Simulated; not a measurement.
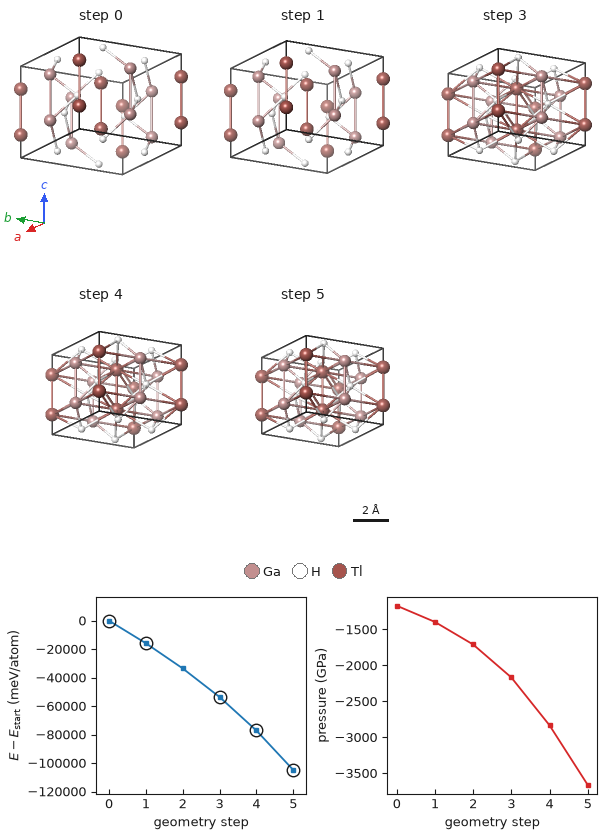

Frames of a relaxation of a crystal of TlGaH₂ (a generated structure, set up in I4/mcm), marked on the history of the run. A ball-and-stick model of the conventional cell (2 times the calculation's cell), seen from a free direction. Lengths and directions refer to the drawn axes.

Level of theory: DFT, PAW plane waves, PBE.

The input:
```yaml
crystal:
  lattice:
    - [0.0, 0.0, 5.494883]
    - [3.37337, -3.37337, 2.747442]
    - [3.37337, 3.37337, -2.747442]
  atoms:
    - { symbol: Ga, position: [0.75, 0.5, 0.5] }
    - { symbol: Ga, position: [0.25, 0.5, 0.5] }
    - { symbol: H, position: [0.67, 0.5, 0.84] }
    - { symbol: H, position: [0.17, 0.16, 0.5] }
    - { symbol: H, position: [0.33, 0.5, 0.16] }
    - { symbol: H, position: [0.83, 0.84, 0.5] }
    - { symbol: Tl, position: [0.25, 0.0, 0.0] }
    - { symbol: Tl, position: [0.75, 0.0, 0.0] }
  symmetry: { tolerance: 0.0003 }
kpoints:
  mp_grid: { grid: [4, 4, 4], shift: [0, 0, 0] }
magnetization:
  spin_polarized: false
scf:
  occupations: { method: fermi_dirac }
  max_iter: 100
hamiltonian:
  pseudopotentials: { kind: paw }
  xc: pbe
basis:
  ecutwfc: 30
output:
  forces: true
  stress: true
  eigenvalues: true
relax:
  max_steps: 40
  cell: {}
```

Launched with:
```bash
dft run input.yaml --threads 1 --pin off --max-ram 2560MiB --backend cpu --events-out ev --progress --plain --runs-dir out
```

Describe the path.

Answer. The relaxation stopped without meeting its thresholds, so the last structure isn't shown to be converged. The input was poor on purpose: a cutoff far too low. The energy falls by 104855 meV per atom in 5 geometry steps. Largest force component: 2.5 eV/Å at the start, 0.63 eV/Å at the end. Pressure: −1168.95 GPa at the start and −3662.63 GPa at the end. The largest moves relative to the cell, 0.011 Å, are those of H3, H4, H5 and H6. H6 goes along [1 −1 0]. Tl and Ga stay in place. The drawn cell changes as follows: a = b 6.747 → 5.101 Å (−24.4 %), c 5.495 → 4.577 Å (−16.7 %); the volume changes by −52.4 %. Near-neighbour distances that change, for instance: Ga1–Tl7 3.373 → 2.551 Å, H3–Tl7 2.856 → 2.210 Å, Ga1–Ga2 2.747 → 2.289 Å, Tl7–Tl8 2.747 → 2.289 Å. New near contacts form: Ga1–Tl7 (3.37 → 2.55 Å), Ga1–Tl8 (3.37 → 2.55 Å), Ga2–Tl7 (3.37 → 2.55 Å), Ga2–Tl8 (3.37 → 2.55 Å). The space group stays I4/mcm (No. 140). Cost: 4.7 s on 1 thread of Arm Neoverse V1, on a shared host, peak memory 0.34 GiB. From step 0 to 1: volume −12.3 %, energy −15854 meV per atom. From step 1 to 3: volume −25.0 %, energy −37750 meV per atom. From step 3 to 4: volume −14.5 %, energy −23550 meV per atom. From step 4 to 5: volume −15.3 %, energy −27701 meV per atom.

Limits of the set-up: the cutoff lies below the recommended one.
